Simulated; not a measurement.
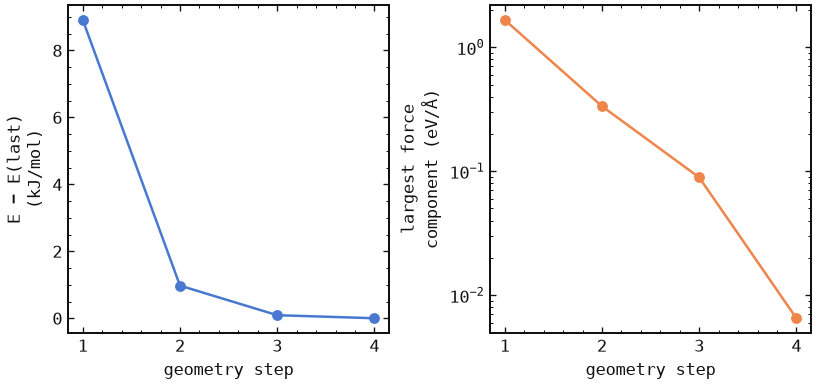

History of a geometry optimisation. The run: an isomer of formula CuH$_{2}$Te (charge +1), by the program, RKS PBE-D4/def2-SVP.

The optimisation met its thresholds at geometry 4, counting the start as the first. The energy fell by about 8.9 kJ/mol from the first step to the last. The largest force on an atom goes from about 1.7 eV/Å at the start to 7 × 10⁻³ eV/Å at the end.

The run behind this (4 atoms in its input) took 4.8 s on 2 threads of Intel Xeon Platinum 8375C. The host was shared, so the time is rough. The program was a development build.
